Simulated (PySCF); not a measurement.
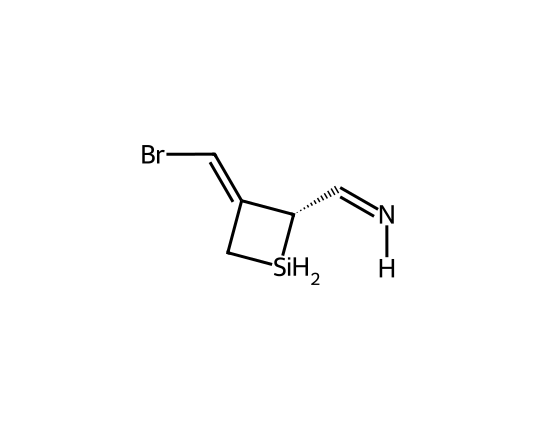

The geometry was computed by an optimisation with GFN2-xTB. No frequency run is at hand to confirm it as a minimum. Method: CAM-B3LYP/def2-SVPD, gas phase (PySCF 2.14.0). Excitations: vertical, linear response.

Predict the main results.

The species is C5H8BrNSi (`[H]/N=C\[C@@H]1[SiH2]C/C1=C\Br`).
- dipole moment: 3.27 D
- HOMO energy (Kohn–Sham orbital): −8.51 eV
- LUMO energy (Kohn–Sham orbital): 0.29 eV
- HOMO–LUMO gap: 8.80 eV
- mean static polarisability: 112.2 bohr³
- lowest vertical singlet excitation: 5.29 eV
- its oscillator strength: 0.002
- brightest of the 8 lowest singlets: 6.24 eV
- its oscillator strength: 0.14

The geometry is semi-empirical. Around Br, Si such bond lengths and angles can be off by a tenth of an ångström or more and by several degrees, and values that hang on the shape move with them.

Cost: the TDDFT CAM-B3LYP/def2-SVPD run behind this (16 atoms in its input) took 2.8 min on one thread of Arm Neoverse N1, with a peak memory of 1.1 GiB. The host was shared with other jobs, which can slow a run.
